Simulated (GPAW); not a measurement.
**HfSeS (1T multilayer): G0W0 on several meshes in GPAW**

Wanted: mesh dependence and cost of G0W0 for HfSeS (1T multilayer).

Main program and level: GPAW 26.7.0; LDA and many-body steps on it, plane waves.

### 1. The structure

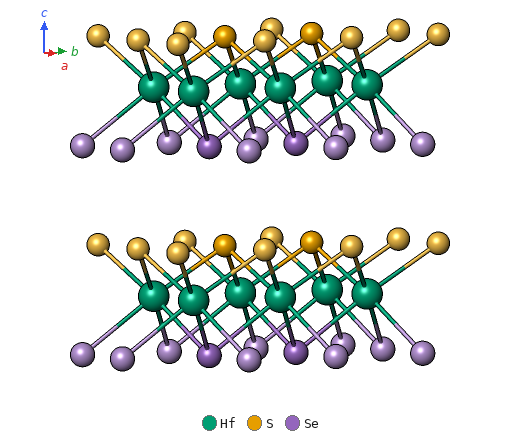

The cell as given, from the side, with the c axis up (hafnium teal, sulfur orange, selenium purple). 1×2×1 cells are drawn. Some periodic images of atoms are drawn too.

The cell holds 6 atoms: 2 Hf, 2 S and 2 Se. Its edges and angles: a = 3.618 Å, b = 3.618 Å, c = 20.100 Å, α = 90.0°, β = 90.0°, γ = 120.0°. It derives from HfSeS. Vacuum lies along c.

As a file:

```xyz
6
Lattice="3.6180 0.0000 0.0000 -1.8090 3.1333 0.0000 0.0000 0.0000 20.1000" Properties=species:S:1:pos:R:3
Hf    0.0000    0.0000    7.2037
S     0.0000    2.0888    8.5952
Se    1.8090    1.0444    5.5917
Hf    0.0000    0.0000   13.0453
S     0.0000    2.0888   14.4317
Se    1.8090    1.0444   11.4308
```

The structure was relaxed with LDA. The runs that relaxed it are not among those shown. Spin-orbit coupling is left out unless a step names it.

### 2. Empty states on the mesh, 9×9×1 mesh, 380 bands

This step: GPAW 26.7.0; DFT, LDA, plane waves, PAW.

The sums over transitions need many empty states on a uniform mesh; this step solves for them.

Contents of run.py:

```python
import json
import numpy as np
from gpaw.mpi import world
from gpaw import GPAW

calc = GPAW('gs.gpw').fixed_density(kpts={'size': (9, 9, 1), 'gamma': True},
    parallel={'domain': 1, 'band': 1},
    txt='nscf.txt')
calc.diagonalize_full_hamiltonian(nbands=380)
calc.write('full.gpw', mode='all')
res = {}
kpts = calc.get_ibz_k_points()
res['kpts'] = kpts
res['eigenvalues'] = [calc.get_eigenvalues(kpt=k) for k in range(len(kpts))]
res['n_electrons'] = calc.get_number_of_electrons()

if world.rank == 0:
    with open('result.json', 'w') as f:
        json.dump(res, f, default=lambda x: x.tolist())
```

Launch:

```
> mpirun -n 8 gpaw python run.py
```

Numbers of over 12 decimals in the logs are rounded to 6 here.

The log of the run:

```text
Diagonalizing LCAO Hamiltonian
Converting LCAO to pw mode
convergence criteria:
- Maximum integral of absolute [eigenst]ate change: 4e-08 eV^2 / valence electron
maximum number of iterations: 100

SCF iterations
|iter     |     time |      energy | eigst |  dens |
|iter:   1|  |             | +0.39 |       |
|iter:   2|  |             | -0.83 |       |
|iter:   3|  |             | -1.79 |       |
[...]
|iter:  14|  |             | -7.00 |       |
|iter:  15|  |             | -7.37 |       |
|iter:  16|  |             | -7.70c|       |
SCF steps: 16
  __  _  _
 | _ |_)|_||  |
 |__||  | ||/\| - 26.7.0

Input parameters:
  mode=PW(ecut=450.000000),
  convergence={'density': 1e-06, 'bands': -3},
  gpts=array([ 18,  18, 100]),
  kpts=MonkhorstPack(size=(9, 9, 1), gamma=True),
  maxiter=100,
  nbands=33,
  occupations=Occupations(name='fermi-dirac', width=0.001, fixmagmom=False),
  parallel={'domain': 1, 'band': 1},
  xc=XC(name='LDA')
Matrix size: 4941x4941
# Writing to full.gpw (mode='all')
  [... matrices ...]

timing:  # [seconds]
  Total: 297.083  # ━━━━━━━━━━━━━━━━━━━━━━━━━━━━━━━━━━━━━━━━━━━━━━━━━━━━━━━━━
```

It took 5.4 min on 8 MPI ranks of Arm Neoverse V1, shared host; peak memory 14 GiB.

Numbers from this step:

```yaml
gap: 0.4702 eV
k_of_the_valence_top: 0, 0, 0
k_of_the_conduction_bottom: 0.4444, 0, 0
least_direct_gap: 1.392 eV
k_points_computed: 12
lowest_point_of_the_top_converged_band_above_the_valence_top: 73.1157 eV
```

On this mesh the gap is 0.470 eV.

### 3. 9×9×1

Now the one-shot GW correction: screening in the RPA, then the self-energy of the levels asked for.

This step: G0W0 on LDA, plane waves, PAW.

Contents of run.py:

```python
import json
import numpy as np
from gpaw.mpi import world
from gpaw.response.g0w0 import G0W0

gw = G0W0('full.gpw',
    filename='gw',
    kpts=[0, 9],
    bands=(22, 26),
    ecut=48,
    nbands=172,
    truncation='2D',
    integrate_gamma='sphere',
    q0_correction=True,
    frequencies={'type': 'nonlinear', 'domega0': 0.15, 'omega2': 15.0},
    eta=0.1,
    nblocksmax=True)
gw.calculate()
res = {mode: {k: v for k, v in r.items() if k != 'sigma_eskwn'}
       for mode, r in gw.all_results.items()}

if world.rank == 0:
    with open('result.json', 'w') as f:
        json.dump(res, f, default=lambda x: x.tolist())
```

Launch:

```
> mpirun -n 8 gpaw python run.py
```

The log of the run:

```text
Using integrator: PointIntegrator
NonLinearFrequencyDescriptor(from 0.000 to 103.845 eV, 180 points)
Nonperiodic BCs:  [False False  True]
Using integrator: PointIntegrator
NonLinearFrequencyDescriptor(from 0.000 to 103.845 eV, 180 points)
Nonperiodic BCs:  [False False  True]
Applying analytical 2D correction to W:
    Evaluating Gamma point contribution to W on a 23x23x1 grid
  ___  _ _ _
 |   || | | |
 | | || | | |
 |__ ||_____|
 |___|

BZ k-points: Symmetries present (total): 6

  [... matrices ...]
81 k-points: 9 x 9 x 1 Monkhorst-Pack grid
12 k-points in the irreducible part of the Brillouin zone
       k-points in crystal coordinates                weights
   0:     0.00000000    0.00000000    0.00000000          1/81
   1:     0.11111111    0.00000000    0.00000000          6/81
   2:     0.22222222   -0.11111111    0.00000000          6/81
   3:     0.22222222    0.00000000    0.00000000          6/81
   4:     0.33333333   -0.11111111    0.00000000         12/81
   5:     0.33333333    0.00000000    0.00000000          6/81
   6:     0.33333333    0.33333333    0.00000000          2/81
   7:     0.44444444   -0.22222222    0.00000000          6/81
   8:     0.44444444   -0.11111111    0.00000000         12/81
   9:     0.44444444    0.00000000    0.00000000          6/81
          ...
  11:     0.44444444    0.44444444    0.00000000          6/81

Distributing spins, k-points and bands (1 x 2 x 4) over 1 process
Number of blocks: 8

Quasi particle states:
k-points (IBZ indices): [0, 9]
Band range: (22, 26)
  [... matrices ...]
Computational parameters:
Plane wave cut-off: 48 eV
Number of bands: 172
Coulomb cutoff: 2D
Broadening: 0.1 eV

fxc modes: GW
Kernel: RPA
Using full-frequency real axis integration
Summing all q:

Calculating screened Coulomb potential
2D Coulomb truncation
NonLinearFrequencyDescriptor(from 0.000 to 103.845 eV, 180 points)
Removing empty qpoint cache files...

Calculating chi0 body with:
    Ground state adapter containing:
    Number of spins: 1
    Number of kpoints: 81
    Number of irreducible kpoints: 12
    Number of completely occupied states: 24
    Number of partially occupied states: 24
    Occupied states memory: 11.865234375 M / cpu

    Linear response parametrization:
    q_c: [0.0, 0.0, 0.0]
    Number of frequency points: 180
    Planewave cutoff: 48.0
    Number of bands: 172
    Number of planewaves: 167
    Broadening (eta): 0.1
    comm.size: 8
    kncomm.size: 1
    blockcomm.size: 8

    Memory estimate of potentially large arrays:
        chi0_wGG: 9.574928 M / cpu
Integrating chi0 body.

Symmetries of q_c:
    Direct symmetries (Uq -> q): 6
    Indirect symmetries (TUq -> q): 6
In total 12 allowed symmetries.

  [... matrices ...]
12 groups of equivalent kpoints. 85.185185% reduction.

Integral kind: spectral function
Integrating chi0 head and wings.

Symmetries of q_c:
    Direct symmetries (Uq -> q): 6
    Indirect symmetries (TUq -> q): 6
In total 12 allowed symmetries.

  [... matrices ...]
12 groups of equivalent kpoints. 85.185185% reduction.

Integral kind: spectral function wings

Calculating chi0 body with:
    Ground state adapter containing:
    Number of spins: 1
    Number of kpoints: 81
    Number of irreducible kpoints: 12
    Number of completely occupied states: 24
    Number of partially occupied states: 24
[... the further q-points ...]

Results:
f:      Occupation numbers
eps:     KS-eigenvalues [eV]
vxc:     KS vxc [eV]
exx:     Exact exchange [eV]
sigma:   Self-energies [eV]
dsigma:  Self-energy derivatives
Z:       Renormalization factors
qp:      QP-energies [eV]

k-point 0 (0): (0.000, 0.000, 0.000)                GW
band       f     eps     vxc     exx   sigma  dsigma       Z      qp
                                                                   GW
  22   1.000   1.289 -16.357 -17.777   1.621  -0.342   0.745   1.439
  23   1.000   1.289 -16.357 -17.777   1.621  -0.342   0.745   1.439
  24   0.000   2.681 -16.408 -11.100  -3.633  -0.368   0.731   3.905
  25   0.000   2.681 -16.408 -11.100  -3.633  -0.368   0.731   3.905

k-point 1 (9): (0.444, 0.000, 0.000)                GW
band       f     eps     vxc     exx   sigma  dsigma       Z      qp
                                                                   GW
  22   1.000  -0.040 -15.615 -17.770   2.157  -0.376   0.727  -0.039
  23   1.000   0.143 -15.801 -17.889   2.105  -0.368   0.731   0.155
  24   0.000   1.759 -14.912 -10.450  -3.049  -0.350   0.741   2.805
  25   0.000   1.858 -15.110 -10.683  -3.016  -0.351   0.740   2.903
```

It took 7.5 min on 8 MPI ranks; peak memory 4.2 GiB.

This step gave:

```yaml
g0w0_gap_on_the_points_computed: 1.366 eV
least_direct_g0w0_gap_on_the_computed_points: 2.466 eV
z_at_the_valence_top: 0.7452
z_at_the_conduction_bottom: 0.7405
starting_gap_on_the_mesh: 0.4702 eV
k_of_the_valence_top: 0, 0, 0
k_of_the_conduction_bottom: 0.4444, 0, 0
```

The gap on the mesh goes from 0.47 eV to 1.37 eV, a correction of +0.90 eV.

### 4. Empty states on the mesh, 6×6×1 mesh, 182 bands

This step: DFT, LDA, plane waves, PAW.

Contents of run.py:

```python
import json
import numpy as np
from gpaw.mpi import world
from gpaw import GPAW

calc = GPAW('gs.gpw').fixed_density(kpts={'size': (6, 6, 1), 'gamma': True},
    nbands=212,
    convergence={'bands': 182},
    update_fermi_level=True,
    txt='nscf.txt')
calc.write('full.gpw', mode='all')
res = {}
kpts = calc.get_ibz_k_points()
res['kpts'] = kpts
res['eigenvalues'] = [calc.get_eigenvalues(kpt=k) for k in range(len(kpts))]
res['n_electrons'] = calc.get_number_of_electrons()

if world.rank == 0:
    with open('result.json', 'w') as f:
        json.dump(res, f, default=lambda x: x.tolist())
```

Launch:

```
> mpirun -n 8 gpaw python run.py
```

The log of the run:

```text
Diagonalizing LCAO Hamiltonian
Converting LCAO to pw mode
convergence criteria:
- Maximum integral of absolute [eigenst]ate change: 4e-08 eV^2 / valence electron
maximum number of iterations: 100

SCF iterations
|iter     |     time |      energy | eigst |  dens |
|iter:   1|  |             | +3.92 |       |
|iter:   2|  |             | +2.71 |       |
|iter:   3|  |             | +1.64 |       |
[...]
|iter:  13|  |             | -6.74 |       |
|iter:  14|  |             | -7.24 |       |
|iter:  15|  |             | -7.70c|       |
SCF steps: 15
  __  _  _
 | _ |_)|_||  |
 |__||  | ||/\| - 26.7.0

Input parameters:
  mode=PW(ecut=450.000000),
  convergence={'bands': 182},
  gpts=array([ 18,  18, 100]),
  kpts=MonkhorstPack(size=(6, 6, 1), gamma=True),
  maxiter=100,
  nbands=212,
  occupations=Occupations(name='fermi-dirac', width=0.001, fixmagmom=False),
  parallel={},
  xc=XC(name='LDA')
# Writing to full.gpw (mode='all')
  [... matrices ...]

timing:  # [seconds]
  Total: 0.122  # ━━━━━━━━━━━━━━━━━━━━━━━━━━━━━━━━━━━━━━━━━━━━━━━━━━━━━━━━━━━
```

Wall time 95 s (8 MPI ranks); peak memory 1.8 GiB.

Numbers from this step:

| Item | Value |
| --- | --- |
| gap | 0.4501 eV |
| k of the valence top | 0, 0, 0 |
| k of the conduction bottom | 0.5, 0.5, 0 |
| least direct gap | 1.392 eV |
| k points computed | 7 |
| lowest point of the top converged band, above the valence top | 41.92 eV |

On this mesh the gap is 0.450 eV.

### 5. 6×6×1

This step: G0W0 on LDA, plane waves, PAW.

Contents of run.py:

```python
import json
import numpy as np
from gpaw.mpi import world
from gpaw.response.g0w0 import G0W0

gw = G0W0('full.gpw',
    filename='gw',
    kpts=[0, 6],
    bands=(22, 26),
    ecut=48,
    nbands=172,
    truncation='2D',
    integrate_gamma='sphere',
    q0_correction=True,
    frequencies={'type': 'nonlinear', 'domega0': 0.15, 'omega2': 15.0},
    eta=0.1,
    nblocksmax=True)
gw.calculate()
res = {mode: {k: v for k, v in r.items() if k != 'sigma_eskwn'}
       for mode, r in gw.all_results.items()}

if world.rank == 0:
    with open('result.json', 'w') as f:
        json.dump(res, f, default=lambda x: x.tolist())
```

Launch:

```
> mpirun -n 8 gpaw python run.py
```

The log of the run:

```text
Using integrator: PointIntegrator
NonLinearFrequencyDescriptor(from 0.000 to 103.845 eV, 180 points)
Nonperiodic BCs:  [False False  True]
Using integrator: PointIntegrator
NonLinearFrequencyDescriptor(from 0.000 to 103.845 eV, 180 points)
Nonperiodic BCs:  [False False  True]
Applying analytical 2D correction to W:
    Evaluating Gamma point contribution to W on a 35x35x1 grid
  ___  _ _ _
 |   || | | |
 | | || | | |
 |__ ||_____|
 |___|

BZ k-points: Symmetries present (total): 6

  [... matrices ...]
36 k-points: 6 x 6 x 1 Monkhorst-Pack grid + [1/12,1/12,0.000000]
7 k-points in the irreducible part of the Brillouin zone
       k-points in crystal coordinates                weights
   0:     0.00000000    0.00000000    0.00000000          1/36
   1:     0.16666667    0.00000000    0.00000000          6/36
   2:     0.33333333   -0.16666667    0.00000000          6/36
   3:     0.33333333    0.00000000    0.00000000          6/36
   4:     0.33333333    0.33333333    0.00000000          2/36
   5:     0.50000000    0.33333333    0.00000000         12/36
   6:     0.50000000    0.50000000    0.00000000          3/36

Distributing spins, k-points and bands (1 x 2 x 4) over 1 process
Number of blocks: 8

Quasi particle states:
k-points (IBZ indices): [0, 6]
Band range: (22, 26)
  [... matrices ...]
Computational parameters:
Plane wave cut-off: 48 eV
Number of bands: 172
Coulomb cutoff: 2D
Broadening: 0.1 eV

fxc modes: GW
Kernel: RPA
Using full-frequency real axis integration
Summing all q:

Calculating screened Coulomb potential
2D Coulomb truncation
NonLinearFrequencyDescriptor(from 0.000 to 103.845 eV, 180 points)
Removing empty qpoint cache files...

Calculating chi0 body with:
    Ground state adapter containing:
    Number of spins: 1
    Number of kpoints: 36
[...]
q_c: [1.3877787807814457e-17, 1.3877787807814457e-17, 0.0]
    Number of frequency points: 180
    Planewave cutoff: 48.0
    Number of bands: 172
    Number of planewaves: 167
    Broadening (eta): 0.1
    comm.size: 8
    kncomm.size: 1
    blockcomm.size: 8

    Memory estimate of potentially large arrays:
        chi0_wGG: 9.574928 M / cpu
Integrating chi0 body.

Symmetries of q_c:
    Direct symmetries (Uq -> q): 6
    Indirect symmetries (TUq -> q): 6
In total 12 allowed symmetries.

  [... matrices ...]
7 groups of equivalent kpoints. 80.555556% reduction.

Integral kind: spectral function
Integrating chi0 head and wings.

Symmetries of q_c:
    Direct symmetries (Uq -> q): 6
    Indirect symmetries (TUq -> q): 6
In total 12 allowed symmetries.

  [... matrices ...]
7 groups of equivalent kpoints. 80.555556% reduction.

Integral kind: spectral function wings

Calculating chi0 body with:
    Ground state adapter containing:
    Number of spins: 1
    Number of kpoints: 36
    Number of irreducible kpoints: 7
    Number of completely occupied states: 24
    Number of partially occupied states: 24
[... the further q-points ...]

Results:
f:      Occupation numbers
eps:     KS-eigenvalues [eV]
vxc:     KS vxc [eV]
exx:     Exact exchange [eV]
sigma:   Self-energies [eV]
dsigma:  Self-energy derivatives
Z:       Renormalization factors
qp:      QP-energies [eV]

k-point 0 (0): (0.000, 0.000, 0.000)                GW
band       f     eps     vxc     exx   sigma  dsigma       Z      qp
                                                                   GW
  22   1.000   1.289 -16.357 -17.885   1.800  -0.350   0.741   1.490
  23   1.000   1.289 -16.357 -17.885   1.800  -0.350   0.741   1.490
  24   0.000   2.681 -16.408 -11.025  -3.779  -0.393   0.718   3.832
[...]
k-point 1 (6): (0.500, 0.500, 0.000)                GW
band       f     eps     vxc     exx   sigma  dsigma       Z      qp
                                                                   GW
[...]
24   0.000   1.739 -14.918 -10.417  -3.152  -0.364   0.733   2.728
  25   0.000   1.837 -15.112 -10.640  -3.137  -0.365   0.733   2.816
```

Wall time 3.3 min (8 MPI ranks); peak memory 3.3 GiB.

Numbers from this step:

| Property | Result |
| --- | --- |
| G0W0 gap on the points computed | 1.237 eV |
| least direct G0W0 gap on the computed points | 2.342 eV |
| Z at the valence top | 0.7408 |
| Z at the conduction bottom | 0.7330 |
| starting gap on the mesh | 0.4501 eV |
| k of the valence top | 0, 0, 0 |
| k of the conduction bottom | 0.5, 0.5, 0 |

Against G0W0 in GPAW (9×9×1 mesh, 172 bands, screening to 48 eV, full frequency, Hilbert transform), the gap moves by −0.129 eV.

### 6. Side by side

Times are wall times on 8 MPI ranks of Arm Neoverse V1, shared host, good to a factor of about two.

```
  run   mesh  bands  screening cutoff (eV)  DFT gap (eV)  gap on the mesh (eV)  direct (eV)     time
9×9×1  9×9×1    172                     48         0.470                 1.366        2.466  7.5 min
6×6×1  6×6×1    172                     48         0.450                 1.237        2.342  3.3 min
```

### 7. What came out

| Quantity | Value |
| --- | --- |
| 9×9×1 | 1.366 eV |
| 6×6×1 | 1.237 eV |
| known limits | not at the basis limit; no spin-orbit coupling |

6×6×1: −0.129 eV against 9×9×1, −0.020 eV of it in the start. Bands and cutoff are finite, so the gap is not at the basis limit. The miss can reach some tenths of an eV and take either sign; the mesh is an error of its own. These stock PAW sets were not made for GW; the filled d or f shell of Hf and Se lies in the frozen core, which bears on start and correction. In the G0W0 runs levels were corrected at 2 k points alone, so a gap called «on the mesh» is the least over those, and an edge elsewhere would be missed. The many-body steps are scalar-relativistic: spin-orbit coupling is not in them.

[Paths, hosts, dates, memory and timing lines, banners, echoed tables and standing remarks are left out of the program output.]

[Logs are printed without paths, hosts, clocks, repeated set-up lines and the standing remarks that a program may print on its own settings, such as how far it seeks lower states.]

[Runs of the session that timed out or met a known fault of the program may be left out.]

[Hosts, paths, dates, database ids (printed as entryN), source tags and the programs' standing remarks are cut or masked in the printed files.]
